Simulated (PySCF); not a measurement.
C4H11ClO2SSi

```xyz
20

C    -0.9094    1.8353    0.3885
C    -0.7338    0.3400    0.4862
C     0.6967   -0.1382    0.6325
C     0.7351   -1.5572    1.1989
Si    1.7059   -0.0547   -1.0034
S    -1.3465   -0.3461   -1.0822
O    -0.7955    0.3638   -2.1943
O    -1.3098   -1.7726   -1.1111
Cl   -3.3283    0.1555   -1.0231
H    -1.9632    2.0944    0.3073
H    -0.3911    2.2106   -0.4904
H    -0.5009    2.3237    1.2717
H    -1.3934   -0.0975    1.2391
H     1.1765    0.5225    1.3655
H     0.2565   -1.6020    2.1781
H     1.7648   -1.8892    1.3102
H     0.2217   -2.2485    0.5357
H     3.0833   -0.2504   -0.5218
H     1.3871   -1.1572   -1.8959
H     1.6390    1.2784   -1.5946
```

Geometry: GFN2-xTB.

Method: PBE0/pcSseg-1, SCF density, gas phase, non-relativistic in PySCF.

Question: What can the converged electron density and electron localisation function tell about the bonding?

Answer: S–O (1.43 Å): ρ is about 2.3 e/Å³ halfway; the ELF peaks at about 0.80 between the atoms: a polar covalent bond.
C–C (1.51 Å): ρ is about 1.7 e/Å³ halfway; the ELF peaks at about 0.95 between the atoms: localised, covalent bonding.
C–S (1.82 Å): ρ is about 1.4 e/Å³ halfway; the ELF peaks at about 0.95 between the atoms, as expected for a covalent bond.
C–H (1.09 Å): the density is about 2 e/Å³ at the midpoint; the ELF climbs to about 1 towards the hydrogen, as it does in any bond to H; an ordinary covalent bond to hydrogen.

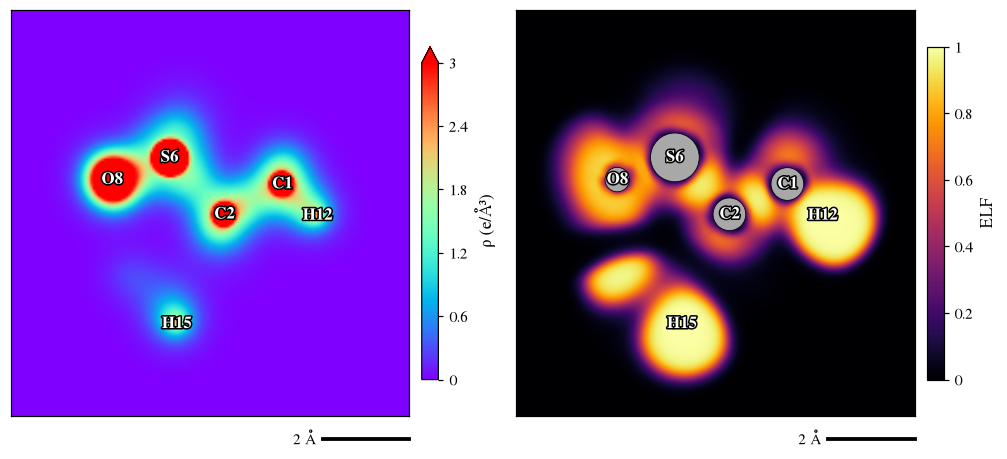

Computed electron density and electron localisation function on the plane of atoms C1, C2 and S6, in this order. Grey discs cover the atomic cores in the ELF map. 

Timing: the PBE0/pcSseg-1 NMR shielding run behind this (20 atoms in its input) took 54 s of wall time on one thread (processor not recorded).
